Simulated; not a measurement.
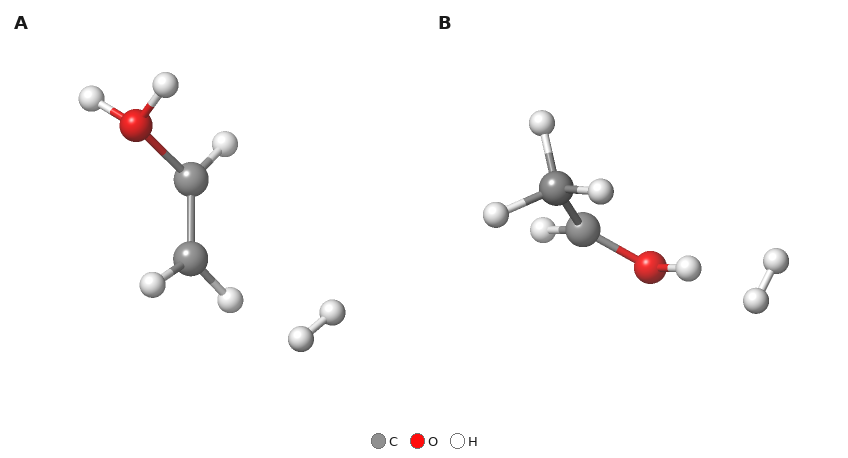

2 stationary structures of one formula. State: charge +1, singlet. Geometries: PBE0-D4/def2-TZVP. Electronic energies: RHF-CCSD(T) (frozen core)/def2-TZVPP, without zero-point energy. No frequency run is at hand to confirm each as a minimum. Each is one conformer, not always the lowest.

Question: Rank them by energy, lowest first.

Answer: B is lowest; A lies 1.066 eV above it.

Give E(B) − E(A) in eV at these levels too: PBE-D4/def2-TZVPP; B3LYP-D4/def2-TZVPP; r2SCAN-D4/def2-TZVPP; PBE0-D4/def2-TZVP; PBE0-D4/def2-TZVPP; RHF-CCSD(T) (frozen core)/def2-TZVPP; ωB97M-V/def2-TZVPP.

| level | E(B) − E(A) (eV) |
| --- | --- |
| PBE-D4/def2-TZVPP | −1.240 |
| B3LYP-D4/def2-TZVPP | −1.158 |
| r2SCAN-D4/def2-TZVPP | −1.228 |
| PBE0-D4/def2-TZVP | −1.232 |
| PBE0-D4/def2-TZVPP | −1.219 |
| RHF-CCSD(T) (frozen core)/def2-TZVPP | −1.066 |
| ωB97M-V/def2-TZVPP | −1.118 |

Timing: 14 timed runs behind this (inputs of 10 atoms) needed 1.3 to 60 s of wall time each (median 2.7 s), on 2 threads of Arm Neoverse V2. The hosts were shared with other jobs. The program was a development build.
